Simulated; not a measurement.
System: Ti2CF2 monolayer.

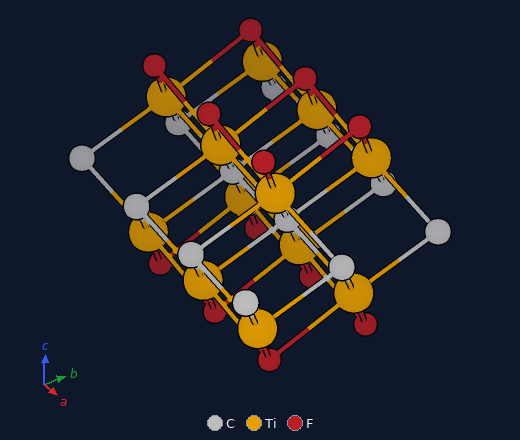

The structure (carbon light grey, titanium orange, fluorine red). 3×2×1 cells are drawn. Some periodic images of atoms are drawn too.

The cell holds 5 atoms: 1 C, 2 Ti and 2 F. Its edges and angles: a = 3.055 Å, b = 3.055 Å, c = 33.200 Å, α = 90.0°, β = 90.0°, γ = 120.0°. Vacuum lies along c.

```xyz
5
Lattice="3.0550 0.0000 0.0000 -1.5275 2.6457 0.0000 0.0000 0.0000 33.2000" Properties=species:S:1:pos:R:3
C     0.0000    0.0000   10.0000
Ti    0.0000    1.7638   11.1363
Ti    1.5275    0.8819    8.8637
F     1.5275    0.8819   12.3890
F     0.0000    1.7638    7.6110
```

Method: DFT PBE, scalar-relativistic, plane waves, PAW. Settings: cutoff 420 eV, 20×20×1 k-mesh, 4×4×1 q-mesh, Methfessel-Paxton occupations, smearing width 0.15 eV. This run has no spin polarisation, although Ti can carry a moment. Values taken over the cell's volume include its vacuum. With no gap, or one that is small against the smearing, the frequencies hang on the k mesh and the smearing, most of all near Kohn anomalies. In a sheet or slab the interpolated bending branch near Γ is rough, since the rotational sum rule isn't imposed. The starting cell was built on a prototype and not taken from a measurement.

Phonopy on the run's constants, 21x21x1 mesh, Gaussian sigma 5.1 cm-1. Interpolated from a 4×4×1 q mesh.

Give the partial phonon density of states against wavenumber at this level of theory.

The top quarter of the spectrum is 93 % motion of C, the lightest element. Distinct peaks of the partial phonon density of states (C) stand at 636 and 672 cm⁻¹; the one at 672 cm⁻¹ is strongest.

The partial phonon density of states has structure finer than the step of the table below, so its rows give means over 50 cm⁻¹, whole bins alone (the curve runs from -11.8 to 708 cm⁻¹). Peaks (cm⁻¹: height): C 636.0: 0.0404, 672.2: 0.103; F 250.9: 0.0731, 291.7: 0.0289, 373.2: 0.0196; Ti 255.5: 0.0561, 309.8: 0.0282, 400.4: 0.0124, 672.2: 0.00737.

The partial phonon density of states by wavenumber; means over each step; values in 1/cm⁻¹/cell:

```
wavenumber (cm⁻¹)        C        F       Ti
               50   2.7e-4   9.4e-4  0.00220
              100   4.2e-4  0.00161  0.00361
              150   5.4e-4  0.00276  0.00553
              200   7.6e-4   0.0161   0.0185
              250  0.00116   0.0567   0.0451
              300   5.1e-4   0.0153   0.0233
              350   6.6e-5  0.00572  0.00446
              400   2.3e-4   0.0152  0.00901
              450   1.4e-4  0.00450  0.00276
              500   7.3e-6   6.9e-4   8.5e-4
              550        0        0        0
              600   5.0e-4   1.5e-6   3.0e-5
              650   0.0445   1.2e-4  0.00311
```

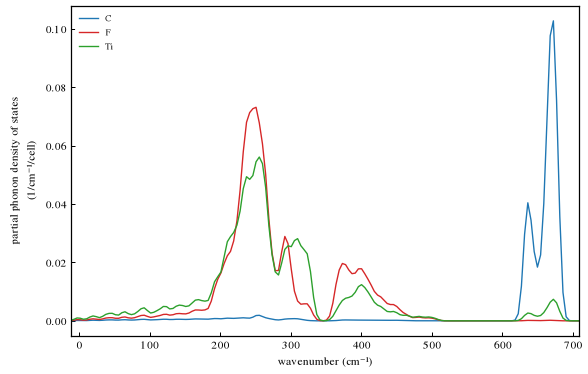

Partial phonon density of states against wavenumber.

Run time: 9.3 min on 8 threads of Intel Xeon 6975P-C (Granite Rapids), shared host (DFPT phonons, PBE, Ti2CF2, 5 atoms, k-mesh 20×20×1, cutoff 420 eV, q-mesh 4×4×1).

[Logs are printed without paths, hosts, clocks, repeated set-up lines and the standing remarks that a program may print on its own settings, such as how far it seeks lower states.]

[Hosts, paths, dates, database ids (printed as entryN), source tags and the programs' standing remarks are cut or masked in the printed files.]
